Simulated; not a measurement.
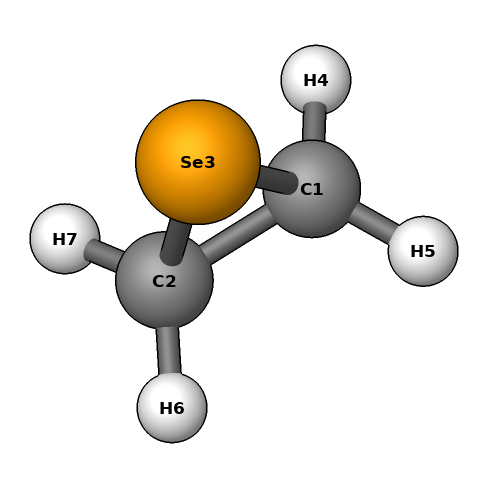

The questions are on Mulliken charges. Geometry: relaxed with PBE0-D4/def2-TZVP with one coordinate held away from its value at the minimum. Properties computed with RKS PBE0-D4/def2-TZVP.

Give the Mulliken charges atom by atom.

```json
{"atom": "C1", "value (e)": "−0.25"}
{"atom": "C2", "value (e)": "−0.25"}
{"atom": "Se3", "value (e)": "−0.09"}
{"atom": "H4", "value (e)": "0.15"}
{"atom": "H5", "value (e)": "0.15"}
{"atom": "H6", "value (e)": "0.15"}
{"atom": "H7", "value (e)": "0.15"}
```

Mulliken values depend strongly on the basis set and can even reverse the polarity of a bond.

Run time: the run behind this (7 atoms in its input) took 11 s of wall time on 2 threads (processor not recorded). The program was a development build.
